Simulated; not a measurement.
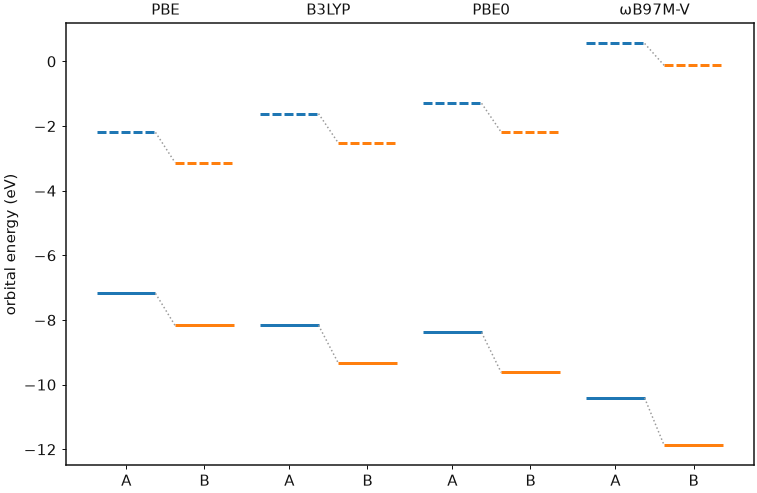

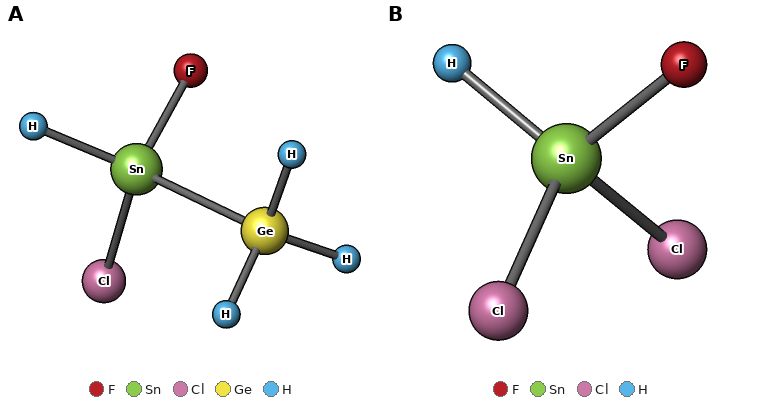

One change: A, SnGeH₄ClF (SMILES [F][Sn@@H]([Cl])[GeH3]), becomes B, SnHCl₂F (SMILES [F][SnH]([Cl])[Cl]). GeH₃ on Sn is replaced by Cl. HOMO (solid) and LUMO (dashed) computed in def2-TZVPP at PBE0-D4/def2-TZVP geometries, both minima by their frequencies, gas phase. Empty levels above zero depend strongly on the basis.

What does the change do to HOMO and LUMO?

Answer. PBE: the HOMO falls by 0.99 eV, the LUMO falls by 0.93 eV, and the separation goes from 4.98 to 5.04 eV. B3LYP: the HOMO falls by 1.16 eV, the LUMO falls by 0.90 eV, and the separation goes from 6.55 to 6.81 eV. PBE0: the HOMO falls by 1.24 eV, the LUMO falls by 0.89 eV, and the separation goes from 7.09 to 7.44 eV. ωB97M-V: the HOMO falls by 1.47 eV, the LUMO falls by 0.68 eV, and the separation goes from 10.97 to 11.76 eV.

Do the functionals agree on the effect?

Answer. They agree on the direction for both levels; the HOMO shift lies between −1.47 and −0.99 eV and the LUMO shift between −0.93 and −0.68 eV, while the separations themselves differ by up to 6.7 eV between functionals.

Caveats: core potentials past krypton; spin-orbit coupling is left out, and with Sn it can shift these values.
